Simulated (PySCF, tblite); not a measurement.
# C2H8GeN2Si: geometry, infrared bands and NMR shifts

Aim: predict the infrared bands and NMR shifts of C2H8GeN2Si (`C[Si@H](C#N)[GeH2][NH2]`).

The runs use tblite 0.8.0 and PySCF 2.14.0, with density-fitted response routines of our own; the level of theory stands in each step. All values are computed, except where a source is named. Atoms count from 0, in the outputs and in this text.

## (1) The molecule as given

14 atoms, charge 0, multiplicity 1; geometry from: force field or distance geometry start.

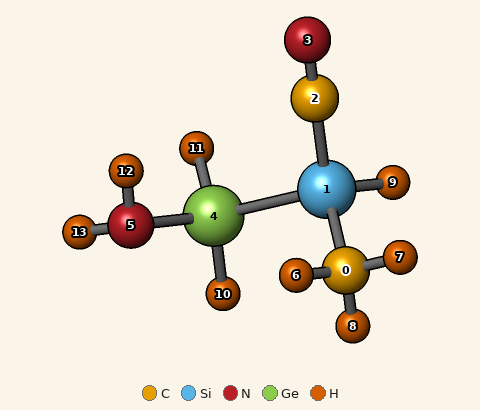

As it starts; carbon amber, silicon blue, nitrogen red, germanium green, hydrogen orange, atoms numbered; sticks join atoms by distance.

## (2) Geometry optimisation with GFN2-xTB

Job settings and geometry (Å):

```
{"job": {"kind": "relax", "xc": "GFN2-xTB", "basis": "xTB"}, "charge": 0, "multiplicity": 1}
C     -1.737500    -0.744600    -0.784300
Si    -0.913700     0.129700     0.631600
C     -1.030100     1.918600     0.421800
N     -1.122500     3.075000     0.267300
Ge     1.321300    -0.478200     0.700200
N      2.121500     0.010900    -0.919000
H     -1.254700    -0.445100    -1.737900
H     -2.810600    -0.448900    -0.810100
H     -1.656800    -1.842700    -0.646500
H     -1.558400    -0.265000     1.908000
H      1.435700    -2.011600     0.883500
H      2.022000     0.250400     1.866900
H      2.034200     1.050900    -0.982200
H      3.148800    -0.199800    -0.821400
```

Run with:

```sh
OMP_NUM_THREADS=1 python probes_run.py task.json out
```

This one command runs all jobs of the session in turn.

Log:

```text
step      E/eV     max force
  0    -484.05705    4.199
  1    -483.82747   12.183
  2    -484.25195    0.839
  3    -484.27732    0.553
  4    -484.32856    0.556
  5    -484.34367    0.450
  6    -484.37250    0.447
  7    -484.38451    0.430
  8    -484.40249    0.389
  9    -484.41153    0.283
 10    -484.41660    0.153
 11    -484.41879    0.159
 12    -484.42110    0.180
 13    -484.42368    0.165
 14    -484.42568    0.137
 15    -484.42683    0.078
 16    -484.42753    0.076
 17    -484.42811    0.066
 18    -484.42864    0.063
 19    -484.42911    0.062
 20    -484.42951    0.053
 21    -484.42981    0.051
 22    -484.42996    0.030
 23    -484.43006    0.028
 24    -484.43017    0.024
 25    -484.43035    0.048
 26    -484.43055    0.054
 27    -484.43070    0.034
 28    -484.43079    0.022
 29    -484.43086    0.022
 30    -484.43097    0.035
 31    -484.43110    0.043
 32    -484.43121    0.030
 33    -484.43129    0.021
 34    -484.43135    0.022
 35    -484.43143    0.025
 36    -484.43152    0.025
 37    -484.43158    0.016
 38    -484.43162    0.017
 39    -484.43166    0.022
 40    -484.43173    0.035
 41    -484.43183    0.043
 42    -484.43193    0.038
 43    -484.43200    0.023
 44    -484.43205    0.022
 45    -484.43210    0.028
 46    -484.43217    0.028
 47    -484.43221    0.022
 48    -484.43224    0.013
 49    -484.43226    0.012
 50    -484.43228    0.019
 51    -484.43233    0.027
 52    -484.43239    0.027
 53    -484.43244    0.017
 54    -484.43247    0.015
 55    -484.43250    0.019
 56    -484.43253    0.026
 57    -484.43257    0.026
 58    -484.43260    0.016
 59    -484.43263    0.013
 60    -484.43265    0.012
 61    -484.43268    0.019
 62    -484.43272    0.022
 63    -484.43276    0.017
 64    -484.43279    0.014
 65    -484.43282    0.016
 66    -484.43287    0.024
 67    -484.43296    0.035
 68    -484.43306    0.035
 69    -484.43313    0.019
 70    -484.43317    0.017
 71    -484.43319    0.015
 72    -484.43322    0.022
 73    -484.43327    0.024
 74    -484.43332    0.017
 75    -484.43334    0.009
```

Step by step: (not every step is listed) (the energy doesn't fall at every step)

```csv
step,energy from step 0 (eV),largest force (eV/Å)
0,0.0000,4.1993
1,0.2296,12.1827
2,-0.1949,0.8388
3,-0.2203,0.5527
4,-0.2715,0.5556
5,-0.2866,0.4504
6,-0.3154,0.4471
7,-0.3275,0.4303
8,-0.3454,0.3891
14,-0.3686,0.1372
20,-0.3725,0.0530
26,-0.3735,0.0539
32,-0.3742,0.0301
38,-0.3746,0.0172
44,-0.3750,0.0216
50,-0.3752,0.0195
56,-0.3755,0.0261
62,-0.3757,0.0218
68,-0.3760,0.0347
70,-0.3761,0.0169
71,-0.3761,0.0154
72,-0.3762,0.0216
73,-0.3762,0.0239
74,-0.3763,0.0170
75,-0.3763,0.0092
```

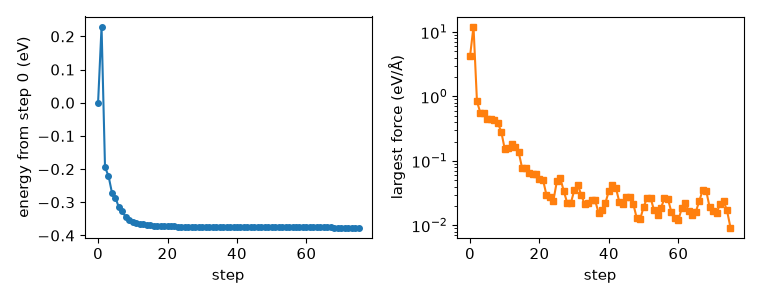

Energy and largest force along the relaxation.

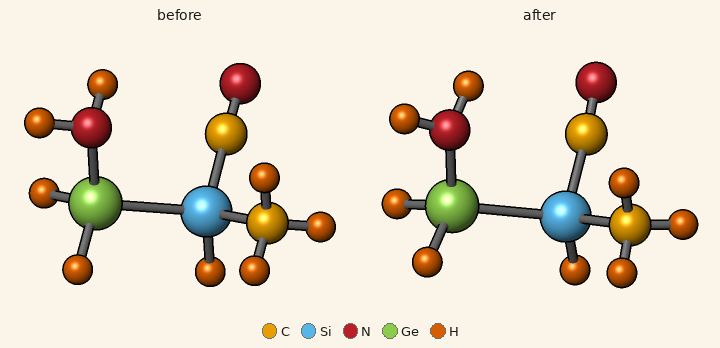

The geometry before (left) and after (right).

Distances of close pairs at the start and the end, largest changes first:

```
   bond  before (Å)  after (Å)  change (Å)
 Si1–C2       1.805      1.874      +0.069
 Ge4–N5       1.871      1.820      -0.051
 N5–H13       1.053      1.010      -0.043
 C0–Si1       1.857      1.899      +0.042
Ge4–H10       1.549      1.512      -0.036
 N5–H12       1.046      1.011      -0.035
Si1–Ge4       2.317      2.349      +0.031
  C0–H7       1.113      1.086      -0.027
```

The final coordinates are the input of the step that follows.

## (3) Harmonic vibrations with GFN2-xTB

Job settings and geometry (Å):

```
{"job": {"kind": "ir", "xc": "GFN2-xTB", "basis": "xTB"}, "charge": 0, "multiplicity": 1}
C     -1.789059    -0.756676    -0.798153
Si    -0.924958     0.066373     0.678452
C     -1.020221     1.915202     0.390236
N     -1.013496     3.046380     0.204308
Ge     1.358350    -0.472118     0.788625
N      2.106690     0.078134    -0.776167
H     -1.262466    -0.531502    -1.722843
H     -2.817399    -0.424358    -0.908997
H     -1.796821    -1.837221    -0.678557
H     -1.654476    -0.142508     1.936364
H      1.691747    -1.946847     0.811159
H      2.094717     0.079280     2.007938
H      1.937006     1.038167    -1.043363
H      3.089710    -0.112778    -0.911167
```

Log:

```text
mode    cm-1     km/mol
  1      15.6      2.96
  2      67.1      7.00
  3      96.6      3.43
  4     114.0      0.79
  5     119.0      1.78
  6     166.5      7.52
  7     224.3     29.55
  8     298.4      1.63
  9     317.9      3.34
 10     357.4     32.60
 11     375.3     27.73
 12     525.4    171.65
 13     584.4    131.29
 14     594.0     57.81
 15     610.9     48.40
 16     624.4    213.41
 17     653.4    118.96
 18     671.8     78.00
 19     754.0     91.99
 20     807.0    384.96
 21     817.9     76.39
 22     827.7     27.75
 23     865.0    199.97
 24    1360.6      9.07
 25    1468.1      0.94
 26    1470.5      0.71
 27    1506.5     31.14
 28    1780.3    536.31
 29    1914.7    544.26
 30    2200.6    321.28
 31    2338.3     47.93
 32    3023.4     16.42
 33    3027.6     13.20
 34    3036.7     15.27
 35    3418.8      1.25
 36    3442.8      4.13
```

The strongest bands and the atoms that carry them (share of the mass-weighted mode):

```csv
cm⁻¹,km/mol,atoms
525,171.7,"N5 35 %, H12 24 %, H13 20 %, H11 11 %"
584,131.3,H9 78 %
624,213.4,"H9 42 %, Si1 22 %"
807,385.0,"H12 22 %, H13 17 %, H7 14 %, H10 13 %"
865,200.0,"H10 50 %, H11 42 %"
1780,536.3,H11 95 %
1915,544.3,H10 94 %
2201,321.3,H9 97 %
```

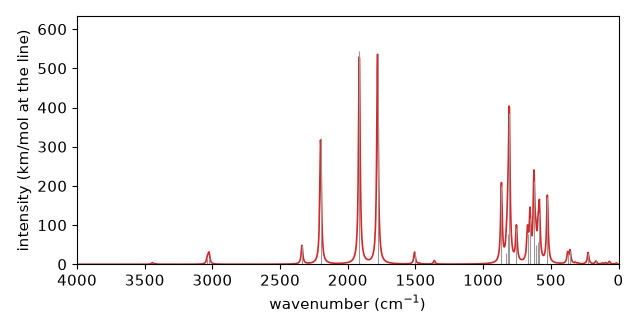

The infrared spectrum from these modes, unscaled. Lines are broadened to a width of 14 cm⁻¹ (Lorentzian).

## (4) Nuclear shieldings: PBE0/pcSseg-1

Settings changed since step 3:

```diff
@@ -1,2 +1,2 @@
-{"job": {"kind": "ir", "xc": "GFN2-xTB", "basis": "xTB"}, "charge": 0, "multiplicity": 1}
+{"job": {"kind": "nmr", "xc": "PBE0", "basis": "pcSseg-1"}, "charge": 0, "multiplicity": 1}
 C     -1.789059    -0.756676    -0.798153
```

Level: GIAO PBE0/pcSseg-1 NMR shielding, non-relativistic, gas phase.

Log:

```text
coarse grid: 54208 points
cycle   1  E = -2556.0623812227  dE = -2.772e-01  |g| = 1.007e+00  |ddm| = 3.478e+00
cycle   2  E = -2555.8882481057  dE =  1.741e-01  |g| = 1.305e+00  |ddm| = 1.309e+00
cycle   3  E = -2556.1484264680  dE = -2.602e-01  |g| = 3.723e-01  |ddm| = 9.739e-01
cycle   4  E = -2556.1759603601  dE = -2.753e-02  |g| = 1.079e-01  |ddm| = 2.362e-01
cycle   5  E = -2556.1780719651  dE = -2.112e-03  |g| = 3.160e-02  |ddm| = 8.391e-02
cycle   6  E = -2556.1782788880  dE = -2.069e-04  |g| = 5.176e-03  |ddm| = 2.483e-02
cycle   7  E = -2556.1782838835  dE = -4.996e-06  |g| = 1.101e-03  |ddm| = 6.207e-03
final grid: 112344 points
cycle   8  E = -2556.1782563541  dE = -5.593e-09  |g| = 1.230e-03  |ddm| = 2.791e-03
cycle   9  E = -2556.1782561280  dE =  2.261e-07  |g| = 1.675e-03  |ddm| = 2.643e-03
cycle  10  E = -2556.1782566772  dE = -5.492e-07  |g| = 3.906e-04  |ddm| = 1.357e-03
cycle  11  E = -2556.1782567098  dE = -3.258e-08  |g| = 8.017e-05  |ddm| = 2.520e-04
cycle  12  E = -2556.1782567110  dE = -1.249e-09  |g| = 7.483e-06  |ddm| = 5.533e-05
cycle  13  E = -2556.1782567110  dE = -6.366e-12  |g| = 2.179e-06  |ddm| = 6.926e-06
converged SCF energy = -2556.1782567110

GIAO shielding tensors (ppm)
atom      isotropic    diamagn.    paramagn.     s11        s22        s33       span
  0 C      192.450     253.122     -60.671    185.501    193.773    198.077     12.575
  1 Si     413.580     879.746    -466.166    389.162    397.479    454.097     64.934
  2 C       62.046     263.659    -201.614    -54.230    -49.124    289.491    343.721
  3 N      -99.178     338.008    -437.186   -300.408   -290.532    293.406    593.814
  4 Ge    1476.208    2757.469   -1281.261   1341.422   1436.102   1651.101    309.679
  5 N      280.114     318.859     -38.746    240.720    267.229    332.391     91.671
  6 H       30.760      31.468      -0.708     25.801     29.649     36.830     11.029
  7 H       30.907      28.226       2.681     25.775     27.890     39.057     13.282
  8 H       31.437      29.783       1.654     26.470     28.623     39.216     12.746
  9 H       27.207      27.361      -0.154     24.143     24.655     32.823      8.681
 10 H       27.057      29.628      -2.571     20.930     22.068     38.173     17.243
 11 H       26.428      29.100      -2.672     19.492     21.376     38.417     18.926
 12 H       32.018      33.704      -1.686     22.811     29.179     44.064     21.252
 13 H       32.031      30.416       1.615     22.785     27.285     46.023     23.239
```

It took 46 s on 1 thread of Arm Neoverse N1, shared host; peak memory 0.84 GiB.

Shifts follow as δ = σ(reference) − σ, with reference shieldings (ppm) from runs at the same level and on the same kind of geometry: ¹H TMS 31.72, ¹³C TMS 186.9, ²⁹Si TMS 349.2, ¹⁵N NH3 267.7, ⁷³Ge GeMe4 1331. The references are single molecules in the gas phase, so shifts against H2O, NH3, PH3, H3PO4 or CFCl3 are not on the usual liquid scales and can be off by tens of ppm. Atoms listed in one row are averaged.

```
     atoms                               environment  σ (ppm)  δ (ppm)
        C2                            nitrile carbon     62.0    124.9
        C0                methyl carbon bonded to Si    192.5     -5.5
       H11   hydrogen on a germanium bonded to N, Si    26.43     5.29
       H10   hydrogen on a germanium bonded to N, Si    27.06     4.66
        H9   hydrogen on a silicon bonded to 2 C, Ge    27.21     4.51
H6, H7, H8  hydrogen on a methyl carbon bonded to Si    31.03     0.68
  H12, H13       hydrogen on a nitrogen bonded to Ge    32.02    -0.31
       Si1              silicon bonded to 2 C, Ge, H    413.6    -64.4
        N3                          nitrile nitrogen    -99.2    366.9
        N5                nitrogen bonded to Ge, 2 H    280.1    -12.4
       Ge4            germanium bonded to N, Si, 2 H     1476     -145
```

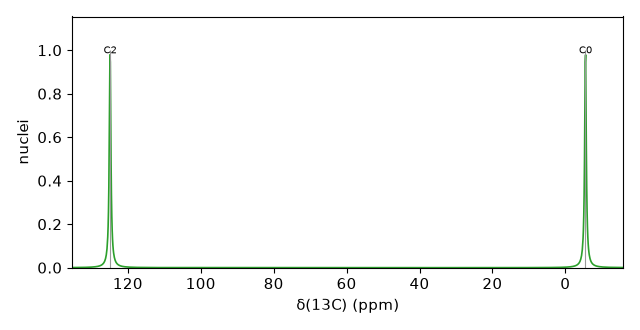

¹³C lines at the computed shifts, without couplings. Lines are broadened to a width of 0.52 ppm (Lorentzian).

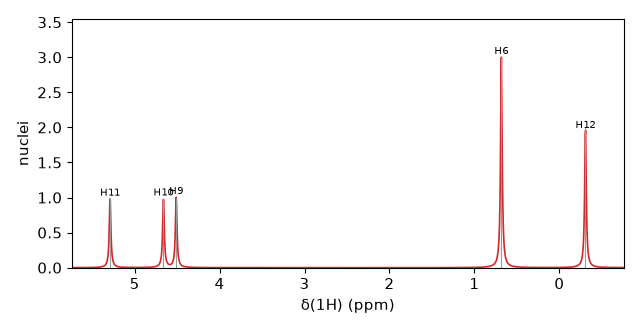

¹H lines at the computed shifts, without couplings. Lines are broadened to a width of 0.02 ppm (Lorentzian).

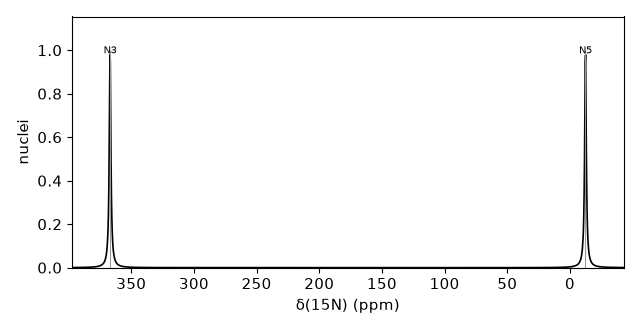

¹⁵N lines at the computed shifts, without couplings. Lines are broadened to a width of 2 ppm (Lorentzian).

The run also stored atomic charges by several schemes (e):

```
atoms  Mulliken    IAO  Hirshfeld  ESP fit
   C0     -0.61  -0.70      -0.20    -0.32
  Si1      0.71   0.63       0.33     0.27
   C2     -0.21  -0.15      -0.04     0.23
   N3     -0.21  -0.20      -0.21    -0.42
  Ge4      0.20   0.50       0.29     0.39
   N5     -0.68  -0.81      -0.33    -0.97
```

Mulliken charges:

C0 -0.61; Si1 0.71; C2 -0.21; N3 -0.21; Ge4 0.20; N5 -0.68; H6 0.16; H7 0.16; H8 0.15; H9 -0.04; H10 -0.01; H11 -0.02; H12 0.19; H13 0.19

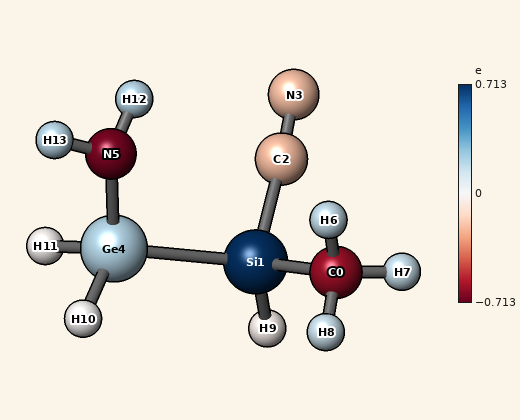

Mulliken charges, as colours on the atoms.

Mayer bond orders: C0–Si1 0.99, Si1–C2 0.80, C2–N3 2.93, Si1–Ge4 0.91, Ge4–N5 0.94.

## (5) Summary of results

| quantity | value |
| --- | --- |
| strongest single infrared mode (GFN2-xTB) | 1915 cm⁻¹, 544 km/mol |
| zero-point energy (GFN2-xTB) | 57.9 kcal/mol |
| ¹³C shifts against TMS (PBE0/pcSseg-1) | 124.9, -5.5 ppm |
| ¹H shifts against TMS (PBE0/pcSseg-1, means over atoms taken as alike) | 5.29, 4.66, 4.51, 0.68, -0.31 ppm |
| ²⁹Si shifts against TMS (PBE0/pcSseg-1) | -64.4 ppm |
| ¹⁵N shifts against NH3 (PBE0/pcSseg-1) | 366.9, -12.4 ppm |
| ⁷³Ge shifts against GeMe4 (PBE0/pcSseg-1) | -145 ppm |

Over 75 steps the energy fell by 0.376 eV; of the close pairs, Si1–C2 changed most, 1.805 to 1.874 Å. No mode is imaginary among the 36: a minimum at this level. The strongest single mode, at 1915 cm⁻¹, moves mainly H10. Unscaled tight-binding wavenumbers are off by several per cent, some by more. Its intensities can rank the bands wrongly. The most deshielded carbon is C2 (nitrile carbon), at 124.9 ppm: typical of a nitrile. At PBE0/pcSseg-1: The widest tensor belongs to N3: span 594 ppm, with a paramagnetic part of -437 ppm. Spin-orbit coupling is left out, which matters for shieldings and couplings at and beside the heavy atoms.
